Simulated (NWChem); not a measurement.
# CH4OSSi (SMILES O=C[SiH2]S): levels of theory compared

Wanted: a comparison of 3 runs (HF/STO-3G, HF/3-21G, B3LYP/6-31G*) of CH4OSSi. 

The results are computed with NWChem 7.3.0.

## 1. The structure to begin with

CH4OSSi has 8 atoms, charge 0, and is taken as a singlet. As SMILES, `O=C[SiH2]S`. The shape is that of a GFN2-xTB optimisation. This is one conformer, not always the lowest.

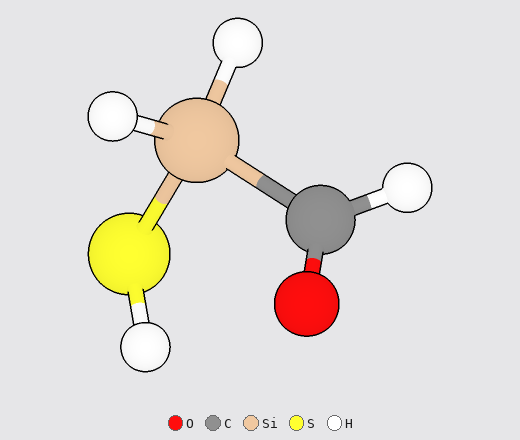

Viewed from a chosen angle; oxygen red, carbon grey, silicon light orange, sulfur yellow, hydrogen white.

## 2. Energy and forces at HF/STO-3G (run 1)

input.nw reads:

```
start input
memory 2200 mb

geometry units angstroms noautosym nocenter noautoz
   O     -0.677330    -0.166580    -1.887700
   C     -0.460670     0.625840    -1.006870
   Si     0.656060     0.195410     0.498960
   S     -0.389810    -1.350040     1.553910
   H     -0.931710     1.629150    -1.050870
   H      0.738220     1.329080     1.403290
   H      1.933900    -0.306130     0.012920
   H     -0.868660    -1.956740     0.476350
end

basis spherical bse
   O library STO-3G
   C library STO-3G
   Si library STO-3G
   S library STO-3G
   H library STO-3G
end

scf
   thresh 1e-08
   maxiter 80
end

task scf gradient
```

On the command line:

```bash
$ nwchem input.nw > input.out
```

Log:

```text
[...]
  functions       =    32
[...]
  wavefunction    = RHF
[...]
         Total SCF energy =   -792.336667649700
      One-electron energy =  -1496.545380044343
      Two-electron energy =    505.779894136492
 Nuclear repulsion energy =    198.428818258151
        Time for solution =      4.0s
[...]
                         RHF ENERGY GRADIENTS
    atom               coordinates                        gradient
                 x          y          z           x          y          z
   1 O      -1.279968  -0.314791  -3.567236    0.009964   0.024947   0.031765
   2 C      -0.870540   1.182666  -1.902708   -0.019589  -0.024326  -0.035945
   3 Si      1.239774   0.369271   0.942898    0.013009   0.007852  -0.002849
   4 S      -0.736634  -2.551206   2.936464   -0.007302  -0.008635   0.000459
   5 H      -1.760677   3.078647  -1.985856   -0.000847   0.000598  -0.001633
   6 H       1.395034   2.511597   2.651834   -0.006164   0.011367   0.013040
   7 H       3.654541  -0.578502   0.024415    0.012082  -0.011935  -0.007293
   8 H      -1.641529  -3.697702   0.900171   -0.001152   0.000132   0.002456
[...]
```

It took 6.3 s on 1 thread of Intel Xeon Platinum 8488C (Sapphire Rapids), shared host; peak memory 0.1 GiB.

## 3. Energy and gradient at HF/3-21G (run 2)

ch4ossi.nw reads:

```
start ch4ossi
memory stack 880 mb heap 220 mb global 1100 mb

geometry units au noautosym nocenter noautoz
O   -1.27996820  -0.31479058  -3.56723601
C   -0.87054013   1.18266620  -1.90270854
Si   1.23977372   0.36927138   0.94289775
S   -0.73663414  -2.55120586   2.93646432
H   -1.76067673   3.07864732  -1.98585649
H    1.39503362   2.51159720   2.65183377
H    3.65454135  -0.57850186   0.02441526
H   -1.64152950  -3.69770270   0.90017104
end

basis spherical bse
* library 3-21G
end

scf
thresh 1e-08
maxiter 80
print low
end

task scf gradient
```

On the command line:

```bash
$ nwchem ch4ossi.nw > ch4ossi.out
```

Log:

```text
[...]
  functions       =    52
[...]
  wavefunction    = RHF
[...]
         Total SCF energy =   -797.351033151368
      One-electron energy =  -1497.070438515013
      Two-electron energy =    501.290601477985
 Nuclear repulsion energy =    198.428803885660
        Time for solution =      2.6s
[...]
                         RHF ENERGY GRADIENTS
    atom               coordinates                        gradient
                 x          y          z           x          y          z
   1 O      -1.279968  -0.314791  -3.567236    0.001011   0.016672   0.011894
   2 C      -0.870540   1.182666  -1.902709    0.005289  -0.030723  -0.006722
   3 Si      1.239774   0.369271   0.942898   -0.005446  -0.011179   0.014084
   4 S      -0.736634  -2.551206   2.936464    0.010803   0.015288  -0.023648
   5 H      -1.760677   3.078647  -1.985856   -0.005083   0.008634  -0.001779
   6 H       1.395034   2.511597   2.651834   -0.003982  -0.008276  -0.004851
   7 H       3.654541  -0.578502   0.024415   -0.008968  -0.001035   0.002679
   8 H      -1.641530  -3.697703   0.900171    0.006376   0.010618   0.008342
 Task  times  cpu:        3.7s     wall:        3.7s
 Total times  cpu:        3.8s     wall:        3.8s
```

Wall time 4.5 s (1 thread of Intel Xeon Platinum 8488C (Sapphire Rapids), shared host); peak memory 0.098 GiB.

## 4. Energy and gradient at B3LYP/6-31G(d) (Cartesian functions) (run 3)

run.xyz reads:

```xyz
8

O     -0.677330    -0.166580    -1.887700
C     -0.460670     0.625840    -1.006870
Si     0.656060     0.195410     0.498960
S     -0.389810    -1.350040     1.553910
H     -0.931710     1.629150    -1.050870
H      0.738220     1.329080     1.403290
H      1.933900    -0.306130     0.012920
H     -0.868660    -1.956740     0.476350
```

run.nw reads:

```
start run
memory total 2200 mb
geometry noautosym nocenter noautoz
load format xyz run.xyz
end
basis "ao basis"
O library 6-31G*
C library 6-31G*
Si library 6-31G*
S library 6-31G*
H library 6-31G*
end
dft
xc b3lyp
grid xfine
convergence energy 1e-08
iterations 100
mulliken
print low
end
task dft gradient
```

On the command line:

```bash
$ nwchem run.nw > run.out
```

Log:

```text
[...]
 d= 0,ls=0.0,diis     1   -803.2923298339 -1.00D+03  2.46D-02  1.04D+00     5.0
[...]
 d= 0,ls=0.0,diis    11   -803.4104023235 -1.44D-10  2.72D-07  3.04D-10    36.4
         Total DFT energy =     -803.410402323472
      One electron energy =    -1503.032647464049
           Coulomb energy =      563.331282290834
    Exchange-Corr. energy =      -62.137855408408
 Nuclear repulsion energy =      198.428818258151
[...]
      Total Density - Mulliken Population Analysis
     ---------------------------------------------
    Atom       Charge   Shell Charges
 -----------   ------   -------------------------------------------------------
    1 O    8     8.35   1.99  0.92  2.86  1.01  1.57  0.00
    2 C    6     5.93   1.99  0.73  1.94  0.57  0.66  0.04
    3 Si  14    13.61   2.00  1.99  5.96  1.07  1.93  0.19  0.30  0.16
    4 S   16    16.29   2.00  1.99  5.97  1.40  3.11  0.53  1.28  0.02
    5 H    1     0.88   0.54  0.34
    6 H    1     1.04   0.52  0.53
    7 H    1     1.03   0.52  0.52
    8 H    1     0.87   0.50  0.36
[...]
                         DFT ENERGY GRADIENTS
    atom               coordinates                        gradient
                 x          y          z           x          y          z
   1 O      -1.279968  -0.314791  -3.567236    0.002955   0.015603   0.013887
   2 C      -0.870540   1.182666  -1.902708   -0.004227  -0.014259  -0.009374
   3 Si      1.239774   0.369271   0.942898    0.011263   0.010092   0.004879
   4 S      -0.736634  -2.551206   2.936464   -0.000153  -0.002468  -0.017481
   5 H      -1.760677   3.078647  -1.985856    0.002888  -0.005312  -0.000105
   6 H       1.395034   2.511597   2.651834   -0.004647  -0.009103  -0.007320
   7 H       3.654541  -0.578502   0.024415   -0.011227  -0.000717   0.003466
   8 H      -1.641529  -3.697702   0.900171    0.003149   0.006163   0.012048
 Task  times  cpu:       46.7s     wall:       46.7s
 Total times  cpu:       46.8s     wall:       46.8s
```

It took 47 s on 1 thread of Intel Xeon Platinum 8488C (Sapphire Rapids), shared host; peak memory 0.14 GiB.

## 5. The series

| run | level | Cartesian functions | iteration cap | energy (Eh) | largest force (eV/Å) | wall time |
| --- | --- | --- | --- | --- | --- | --- |
| 1 | HF/STO-3G | no | 80 | -792.336668 | 2.449 | 6.3 s |
| 2 | HF/3-21G | no | 80 | -797.351033 | 1.640 | 4.5 s |
| 3 | B3LYP/6-31G* (Cartesian functions) | yes | 100 | -803.410402 | 1.085 | 47 s |

## 6. Outcome

```
                       quantity          value
            run 3: total energy  -803.41040 Eh
run 3: largest force on an atom     1.085 eV/Å
```

**Reading.** In run 1 the basis is minimal, so the values are rough. All runs together took 58 s, the longest 47 s.
